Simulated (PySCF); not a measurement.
**C₅H₁₂OSi₂ (SMILES CC#C[SiH2][SiH2]OCC): density, localisation and related maps**

```xyz
20

C     4.8493    1.0428   -0.4067
C     3.6059    0.3318   -0.6152
C     2.5685   -0.2584   -0.7847
Si    0.9694   -1.1450   -1.0370
Si   -0.5568   -0.1474    0.3538
O    -1.9230   -0.8738   -0.1443
C    -3.2105   -0.7839    0.3861
C    -3.8148    0.6026    0.2261
H     5.5054    0.9083   -1.2665
H     5.3515    0.6622    0.4827
H     4.6541    2.1072   -0.2741
H     0.6791   -1.0572   -2.4790
H     1.2477   -2.5663   -0.7602
H    -0.3836   -0.3763    1.8008
H    -0.6618    1.3195    0.2460
H    -3.8199   -1.5230   -0.1460
H    -3.1849   -1.0566    1.4487
H    -3.2394    1.3275    0.7965
H    -4.8417    0.6033    0.5818
H    -3.7996    0.8934   -0.8215
```

Geometry: GFN2-xTB.

Level of theory: PySCF, PBE0/pcSseg-1, SCF density, gas phase, non-relativistic.

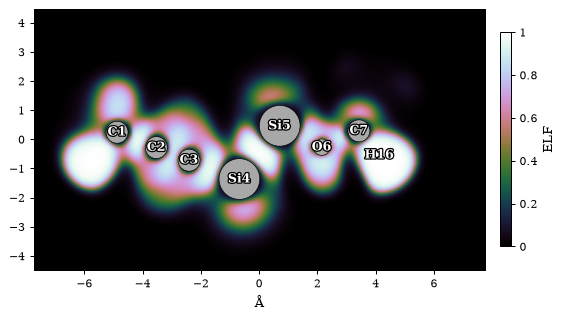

Figure 1. Electron localisation function on the plane of atoms O6, C7 and H16. Grey discs cover the atomic cores.

### What do the fields say about this system?

The plane passes through C, Si, O and H nuclei.
C–C (1.21 Å): the ELF peaks at about 0.85 between the atoms: a multiple bond.
C–O (1.40 Å): the ELF peaks at about 0.90 between the atoms (a shared but strongly polarised pair).
Si–O (1.63 Å): the ELF peaks at about 0.85 between the atoms; a short, strongly polar bond.
C–Si (1.85 Å): the ELF peaks at about 0.95 between the atoms: localised, covalent bonding.
Si–Si (2.29 Å): the ELF peaks at about 1 between the atoms: a covalent bond.
The ELF also peaks beside O6, away from the bonds: lone-pair regions.

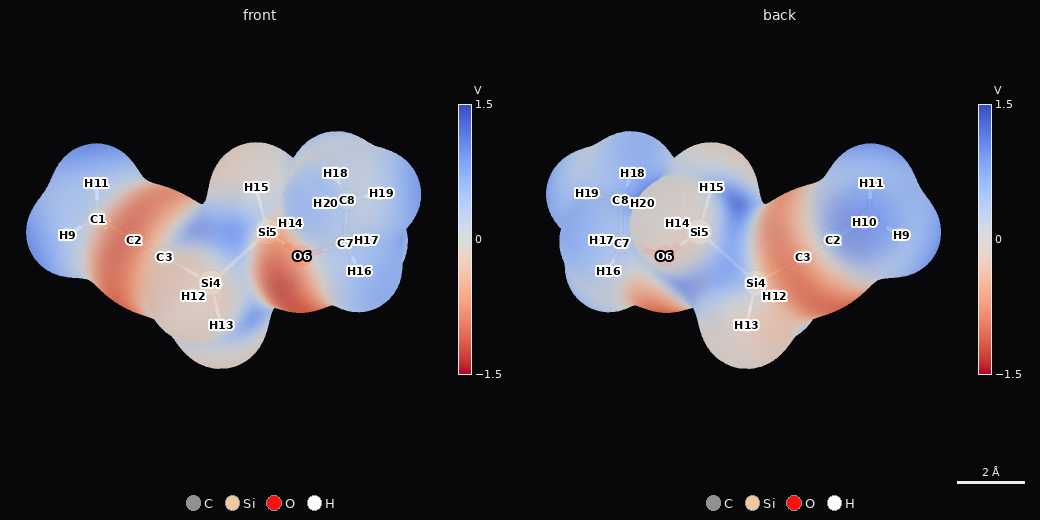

Figure 2. The electrostatic potential painted on the density surface at 0.002 e/bohr³, seen from the front and from behind; the colour scale runs from red (negative) to blue (positive).

### Where is the surface potential most negative and most positive?

The most negative region (about −1.1 V) lies over O6, the most positive (about +1.0 V) over Si5. O6 is a likely acceptor of a hydrogen bond.

Timing: the PBE0/pcSseg-1 NMR shielding run behind this (20 atoms in its input) needed 25 s on one thread of AMD EPYC 9R45, with a peak memory of 0.94 GiB. The host was shared with other jobs, which can slow a run.
